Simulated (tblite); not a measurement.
**Geometry relaxation, with input and output: BF3**

System: BF3.
Method: GFN2-xTB geometry optimisation, gas phase (tblite 0.8.0).

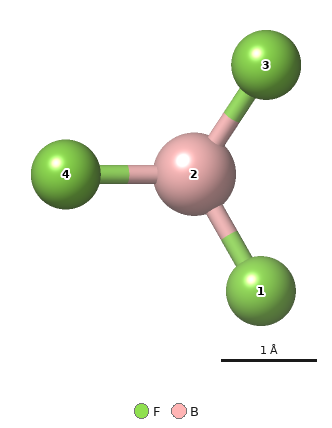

Fig. 1: The starting structure (ball-and-stick view, seen on its broad side; atoms are numbered from 1 in the order of the input). Bond lengths as drawn: B–F 1.40 to 1.42 Å.

The input
```
{"job": {"kind": "relax", "xc": "GFN2-xTB", "basis": "xTB"}, "charge": 0, "multiplicity": 1}
F     -0.320305     3.789227     0.446150
B     -0.087812     2.393564     0.310999
F     -1.238488     1.628605    -0.001877
F      0.842716     1.820540     1.186096
```

The first line tells a small driver script what to run in tblite; the rest is the geometry in Å.

Launched with:
```bash
OMP_NUM_THREADS=1 python <driver script> task.json out
```

Log
```
step      E/eV     max force
  0    -422.84189    3.732
  1    -423.46476    2.463
  2    -423.67978    2.162
  3    -423.75864    0.887
  4    -423.78033    0.647
  5    -423.80346    0.193
  6    -423.80413    0.040
  7    -423.80416    0.003
```

Trajectory as extended XYZ (Å, eV, eV/Å), 8 frames, from step=0 to step=7
```
4
Properties=species:S:1:pos:R:3:forces:R:3 step=0 energy=-422.84189
F    -0.3203    3.7892    0.4461    0.9080  -3.5350  -0.7840
B    -0.0878    2.3936    0.3110   -2.1130   0.3410   3.0330
F    -1.2385    1.6286   -0.0019    3.1780   1.8390   0.3300
F     0.8427    1.8205    1.1861   -1.9720   1.3550  -2.5790
4
Properties=species:S:1:pos:R:3:forces:R:3 step=1 energy=-423.46476
F    -0.3073    3.7387    0.4350    0.5910  -2.0140  -0.5400
B    -0.1180    2.3984    0.3543   -1.4140   0.2490   2.0020
F    -1.1931    1.6549    0.0028    1.8600   1.0150   0.0850
F     0.8145    1.8399    1.1492   -1.0380   0.7500  -1.5460
4
Properties=species:S:1:pos:R:3:forces:R:3 step=2 energy=-423.67978
F    -0.2862    3.6665    0.4156    0.0010   2.1440  -0.2780
B    -0.1686    2.4073    0.4260    0.0900  -0.3210   0.7180
F    -1.1264    1.6913    0.0059   -1.3350  -1.1880  -0.9330
F     0.7773    1.8668    1.0938    1.2450  -0.6360   0.4920
4
Properties=species:S:1:pos:R:3:forces:R:3 step=3 energy=-423.75864
F    -0.2889    3.6964    0.4155    0.1720   0.1560  -0.2440
B    -0.1612    2.4031    0.4237   -0.5760   0.1600   0.6560
F    -1.1478    1.6752   -0.0034    0.0150  -0.1650  -0.3190
F     0.7940    1.8572    1.1057    0.3890  -0.1510  -0.0930
4
Properties=species:S:1:pos:R:3:forces:R:3 step=4 energy=-423.78033
F    -0.2851    3.6998    0.4100    0.1290   0.0800  -0.1780
B    -0.1725    2.4052    0.4394   -0.3400   0.0320   0.5500
F    -1.1470    1.6720   -0.0103    0.0650  -0.0800  -0.2080
F     0.8007    1.8550    1.1023    0.1460  -0.0320  -0.1640
4
Properties=species:S:1:pos:R:3:forces:R:3 step=5 energy=-423.80346
F    -0.2743    3.7063    0.3949    0.0140  -0.1920   0.0180
B    -0.2001    2.4070    0.4866   -0.0940   0.0860  -0.0660
F    -1.1411    1.6656   -0.0277    0.1170   0.0870   0.0670
F     0.8116    1.8531    1.0876   -0.0370   0.0190  -0.0190
4
Properties=species:S:1:pos:R:3:forces:R:3 step=6 energy=-423.80413
F    -0.2744    3.7035    0.3956    0.0060  -0.0220   0.0000
B    -0.2004    2.4079    0.4846    0.0010  -0.0050   0.0130
F    -1.1396    1.6670   -0.0263    0.0210   0.0100   0.0080
F     0.8106    1.8535    1.0875   -0.0290   0.0160  -0.0210
4
Properties=species:S:1:pos:R:3:forces:R:3 step=7 energy=-423.80416
F    -0.2742    3.7031    0.3954    0.0030   0.0010   0.0010
B    -0.2007    2.4079    0.4853   -0.0030   0.0010   0.0000
F    -1.1391    1.6672   -0.0263    0.0020  -0.0030   0.0000
F     0.8102    1.8538    1.0870   -0.0010   0.0010  -0.0010
```

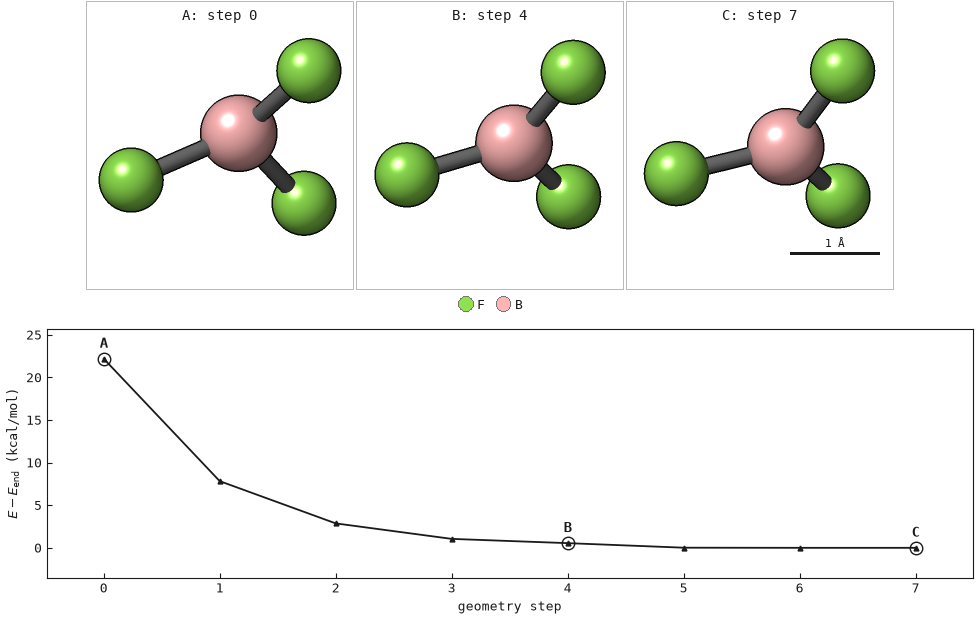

Fig. 2: Frames of the relaxation (ball-and-stick view, seen at a tilt) above the curves, on which the letters mark them (steps are counted from 0).

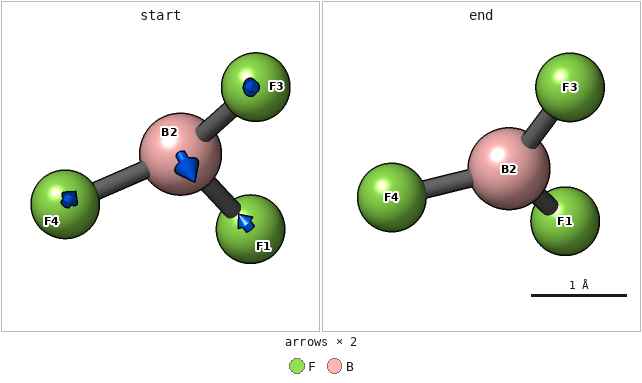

Fig. 3: Before (left) and after (right) the relaxation, at one scale (ball-and-stick view, seen at a tilt). The blue arrows give the displacements, magnified 2 times. The atom that moves furthest after the best rigid fit is B2 (0.21 Å). Largest moves by element: B 0.21 Å, F 0.11 Å. Among the contacts that change: B2–F3 1.417 → 1.300 Å, B2–F4 1.400 → 1.300 Å. Among the angles that change: F1–B2–F3 114.7° → 120.0°, F1–B2–F4 116.8° → 120.0°. Over 7 geometry steps the energy falls by 22.2 kcal/mol. Largest force component: 3.5 eV/Å at the start, 0.003 eV/Å at the end. (Atoms are counted from 1 in the order of the input.)

Summary

```json
{"quantity": "outcome", "value": "converged"}
{"quantity": "total energy", "value": "−423.8042 eV"}
{"quantity": "hardware", "value": "1 CPU thread, shared host"}
{"quantity": "peak memory", "value": "0.18 GiB"}
```

The GFN2-xTB geometry optimisation behind this (4 atoms in its input) needed 0.17 s of wall time on one thread of Arm Neoverse N1. The machine was shared with other jobs.
